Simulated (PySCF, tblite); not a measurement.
# CH2O: protonation

What do calculations give for the protonation of CH2O (`C=O`)?

Computed with tblite 0.8.0 and PySCF 2.14.0 and routines of our own; the level stands in each step. Atoms count from 0.

## Step 1: The starting structure

4 atoms, charge 0, multiplicity 1; geometry from: start built from the parent or by distance geometry.

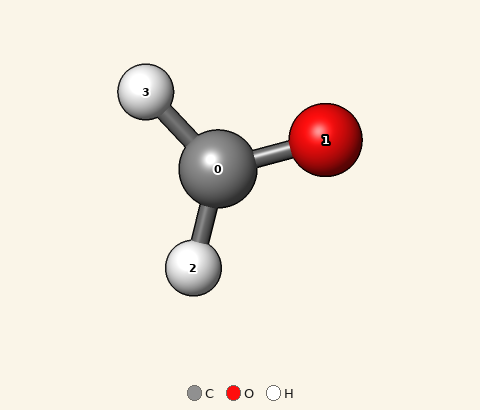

The starting geometry (carbon grey, oxygen red, hydrogen white).

## Step 2: Geometry optimisation with GFN2-xTB

What the job is given:

```
{"job": {"kind": "relax", "xc": "GFN2-xTB", "basis": "xTB"}, "charge": 0, "multiplicity": 1}
C     -0.027400    -0.001100    -0.005100
O      1.128500    -0.201000    -0.027100
H     -0.704400    -0.842600     0.004200
H     -0.376200     1.054300    -0.017700
```

Command:

```
$ OMP_NUM_THREADS=1 python redox_run.py task.json out
```

The driver reads the jobs from task.json and runs them one after another.

The program printed:

```text
step      E/eV     max force
  0    -195.17246    2.391
  1    -195.18823    2.661
  2    -195.23138    0.739
  3    -195.24575    0.453
  4    -195.25536    0.379
  5    -195.25864    0.176
  6    -195.25927    0.037
  7    -195.25932    0.016
  8    -195.25933    0.007
```

Step by step:

| step | energy from step 0 (eV) | largest force (eV/Å) |
| --- | --- | --- |
| 0 | 0.0000 | 2.3911 |
| 1 | -0.0158 | 2.6605 |
| 2 | -0.0589 | 0.7392 |
| 3 | -0.0733 | 0.4528 |
| 4 | -0.0829 | 0.3791 |
| 5 | -0.0862 | 0.1760 |
| 6 | -0.0868 | 0.0367 |
| 7 | -0.0869 | 0.0156 |
| 8 | -0.0869 | 0.0073 |

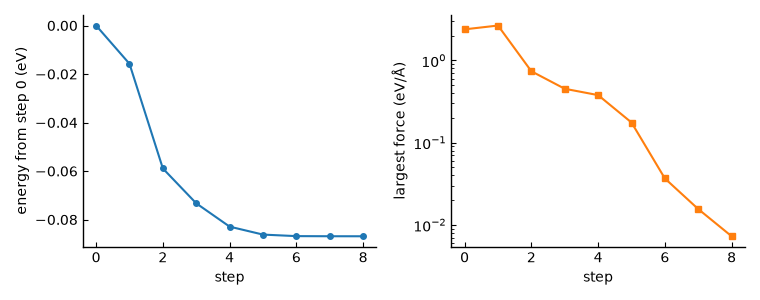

Energy and force, step by step.

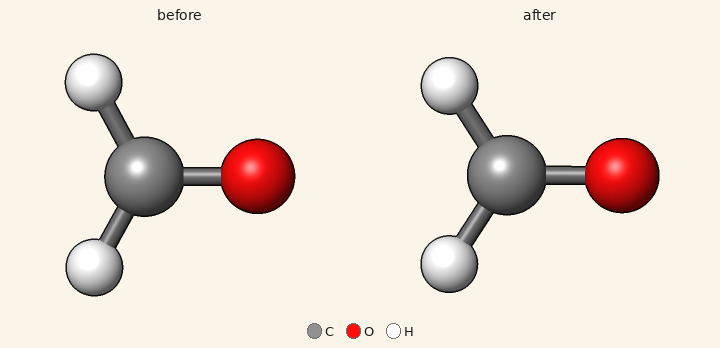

The geometry before (left) and after (right).

Close pairs (by a distance rule), those that changed most:

| bond | before (Å) | after (Å) | change (Å) |
| --- | --- | --- | --- |
| C0–H2 | 1.080 | 1.103 | +0.023 |
| C0–O1 | 1.173 | 1.192 | +0.019 |
| C0–H3 | 1.112 | 1.103 | -0.009 |

The final coordinates are the input of the step that follows.

## Step 3: Infrared spectrum with GFN2-xTB

What the job is given:

```
{"job": {"kind": "ir", "xc": "GFN2-xTB", "basis": "xTB"}, "charge": 0, "multiplicity": 1}
C      0.005858     0.002145    -0.011787
O      1.179408    -0.206929    -0.025710
H     -0.745346    -0.805486     0.006485
H     -0.419451     1.019816    -0.014696
```

The program printed:

```text
mode    cm-1     km/mol
  1    1085.6      1.34
  2    1203.0     26.15
  3    1489.1      0.04
  4    1806.5    150.88
  5    2793.0    117.81
  6    2839.1     71.27
ZPE 67.088  H(298)-E 77.134  G(298)-E 11.967 kJ/mol  S 218.57 J/(mol K)
```

The strongest bands and the atoms that carry them (share of the mass-weighted mode):

| cm⁻¹ | km/mol | atoms |
| --- | --- | --- |
| 1086 | 1.3 | H2 35 %, H3 35 %, C0 27 % |
| 1203 | 26.1 | H2 36 %, H3 35 %, C0 22 % |
| 1806 | 150.9 | C0 56 %, O1 42 % |
| 2793 | 117.8 | H2 47 %, H3 44 % |
| 2839 | 71.3 | H3 50 %, H2 47 % |

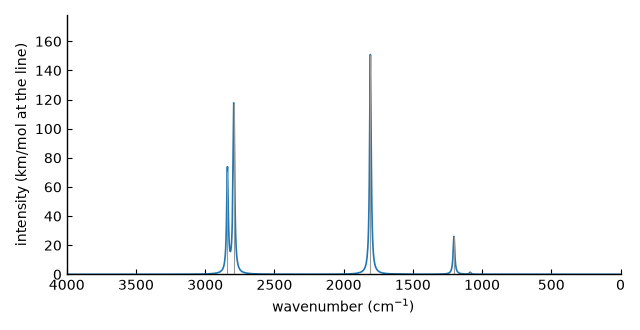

The infrared spectrum from these modes, unscaled. Lines are broadened to a width of 14 cm⁻¹ (Lorentzian).

## Step 4: Relaxing the molecule at PBE0-D3(BJ)/def2-SVP

What the job is given:

```
{"job": {"xc": "PBE0", "basis": "def2-SVP", "d3": "d3bj", "grid": 1, "kind": "geom"}, "charge": 0, "multiplicity": 1}
C      0.005858     0.002145    -0.011787
O      1.179408    -0.206929    -0.025710
H     -0.745346    -0.805486     0.006485
H     -0.419451     1.019816    -0.014696
```

The program printed:

```text
step   0  E = -114.28435512  max force = 0.010444
step   1  E = -114.28473951  max force = 0.000785
step   2  E = -114.28474175  max force = 0.000076
optimisation converged
```

Run time: 1.1 s. Hardware: 1 thread of Arm Neoverse V2, shared host.

Step by step:

| step | energy from step 0 (eV) | largest force component (eV/Å) |
| --- | --- | --- |
| 0 | 0.0000 | 0.5371 |
| 1 | -0.0105 | 0.0404 |
| 2 | -0.0105 | 0.0039 |

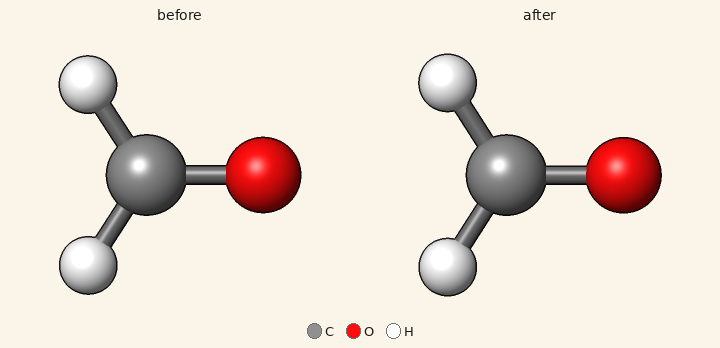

The geometry before (left) and after (right).

Distances of close pairs at the start and the end, largest changes first:

| bond | before (Å) | after (Å) | change (Å) |
| --- | --- | --- | --- |
| C0–H3 | 1.103 | 1.120 | +0.017 |
| C0–H2 | 1.103 | 1.120 | +0.017 |
| C0–O1 | 1.192 | 1.196 | +0.004 |

The end geometry stands in the next job.

| at the end point | value |
| --- | --- |
| point group (found at 0.08 Å tolerance) | C2v |
| rotational constants (GHz, main isotopes) | 281.0, 39.130, 34.348 |
| dipole moment (D) | 2.18 |

## Step 5: Harmonic vibrations (CH₂O): PBE0-D3(BJ)/def2-SVP

What the job is given:

```
{"job": {"xc": "PBE0", "basis": "def2-SVP", "d3": "d3bj", "grid": 2, "kind": "hessian"}, "charge": 0, "multiplicity": 1}
C      0.007208     0.002268    -0.011334
O      1.184402    -0.209219    -0.026818
H     -0.751834    -0.821009     0.007494
H     -0.418274     1.038252    -0.014582
```

The program printed:

```text
coarse grid: 3416 points
cycle   1  E = -114.1583356934  dE =  2.013e-01  |g| = 7.062e-01  |ddm| = 1.961e+00
cycle   2  E = -113.7741459167  dE =  3.842e-01  |g| = 1.544e+00  |ddm| = 1.757e+00
cycle   3  E = -114.2626593303  dE = -4.885e-01  |g| = 3.223e-02  |ddm| = 1.285e+00
cycle   4  E = -114.2628452370  dE = -1.859e-04  |g| = 2.162e-02  |ddm| = 5.284e-02
cycle   5  E = -114.2629528674  dE = -1.076e-04  |g| = 5.426e-03  |ddm| = 1.868e-02
cycle   6  E = -114.2629587487  dE = -5.881e-06  |g| = 1.263e-03  |ddm| = 4.981e-03
final grid: 33160 points
cycle   7  E = -114.2847293768  dE =  9.779e-06  |g| = 1.039e-02  |ddm| = 1.150e-02
cycle   8  E = -114.2846640073  dE =  6.537e-05  |g| = 2.106e-02  |ddm| = 1.952e-02
cycle   9  E = -114.2847502060  dE = -8.620e-05  |g| = 4.166e-04  |ddm| = 1.356e-02
cycle  10  E = -114.2847502494  dE = -4.341e-08  |g| = 4.419e-05  |ddm| = 4.436e-04
cycle  11  E = -114.2847502499  dE = -4.988e-10  |g| = 7.886e-06  |ddm| = 4.651e-05
cycle  12  E = -114.2847502499  dE = -1.501e-11  |g| = 2.831e-07  |ddm| = 9.140e-06
converged SCF energy = -114.2847502499

mode    cm-1
  1    1200.8
  2    1269.6
  3    1533.4
  4    1896.9
  5    2901.1
  6    2967.3
ZPE 70.395  H(298)-E 80.402  G(298)-E 15.213 kJ/mol  S 218.64 J/(mol K)
```

Run time: 4.2 s. Hardware: 1 thread of Arm Neoverse V2, shared host.

Zero-point energy 70.39 kJ/mol (xTB gave 67.09).

## Step 6: Single point (CH2O): wB97X-D3(BJ)/def2-TZVP

Geometry: PBE0-D3(BJ)/def2-SVP.

What the job is given:

```
{"job": {"kind": "sp", "xc": "wB97X", "basis": "def2-TZVP", "d3": "d3bj", "grid": 2}, "charge": 0, "multiplicity": 1}
C      0.007208     0.002268    -0.011334
O      1.184402    -0.209219    -0.026818
H     -0.751834    -0.821009     0.007494
H     -0.418274     1.038252    -0.014582
```

The program printed:

```text
coarse grid: 3416 points
cycle   1  E = -114.4593762465  dE =  1.966e-01  |g| = 7.589e-01  |ddm| = 1.414e+00
cycle   2  E = -114.3467316632  dE =  1.126e-01  |g| = 1.155e+00  |ddm| = 9.884e-01
cycle   3  E = -114.5786424370  dE = -2.319e-01  |g| = 3.904e-02  |ddm| = 5.923e-01
cycle   4  E = -114.5789868687  dE = -3.444e-04  |g| = 1.427e-02  |ddm| = 3.219e-02
cycle   5  E = -114.5790409809  dE = -5.411e-05  |g| = 4.510e-03  |ddm| = 1.625e-02
cycle   6  E = -114.5790484724  dE = -7.492e-06  |g| = 1.221e-03  |ddm| = 5.801e-03
final grid: 33160 points
cycle   7  E = -114.5786454103  dE = -1.076e-05  |g| = 4.748e-03  |ddm| = 1.366e-02
cycle   8  E = -114.5786425960  dE =  2.814e-06  |g| = 6.342e-03  |ddm| = 4.320e-03
cycle   9  E = -114.5786490724  dE = -6.476e-06  |g| = 1.321e-04  |ddm| = 2.816e-03
cycle  10  E = -114.5786490825  dE = -1.011e-08  |g| = 6.914e-05  |ddm| = 3.023e-04
cycle  11  E = -114.5786490840  dE = -1.466e-09  |g| = 2.039e-05  |ddm| = 1.006e-04
converged SCF energy = -114.5786490840
```

Run time: 1.2 s. Hardware: 1 thread of Arm Neoverse V2, shared host.

The fields below are evaluated on a grid from the run's orbitals.

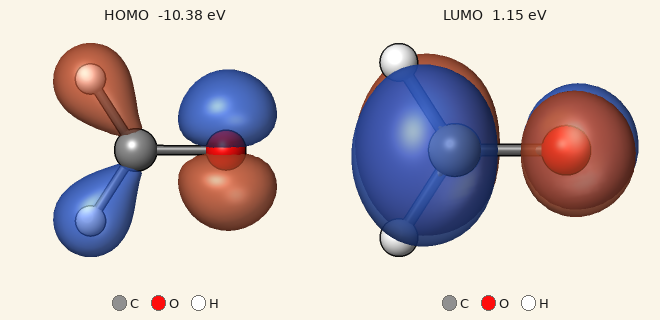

Frontier orbitals at wB97X/def2-TZVP; each surface holds 70 % of the orbital's density, blue and red mark the sign.

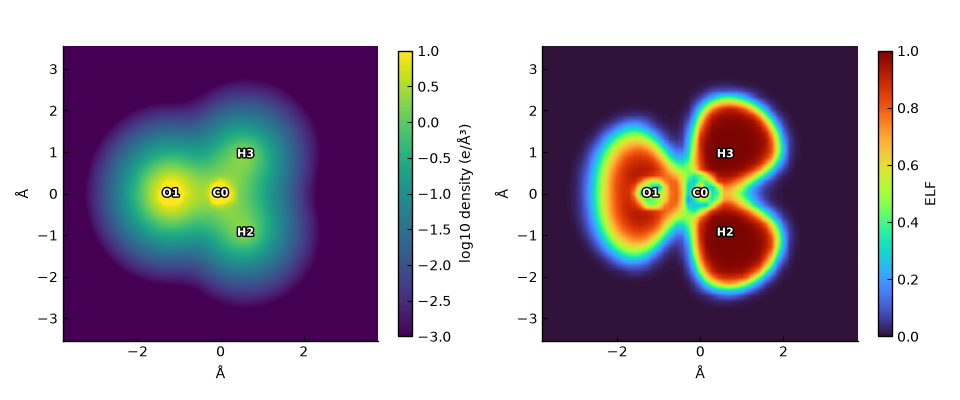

Density (left) and ELF (right) in a plane through or near 4 of the atoms.

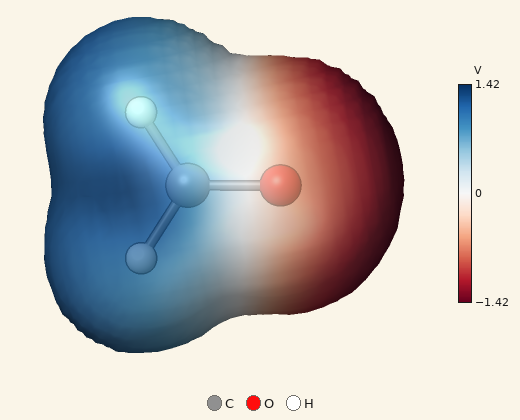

Electrostatic potential on the surface of density 0.002 e/bohr³; red is low, blue high. It runs from -1.42 V near O1 to 1.29 V near C0.

[end of part 1 of 2]
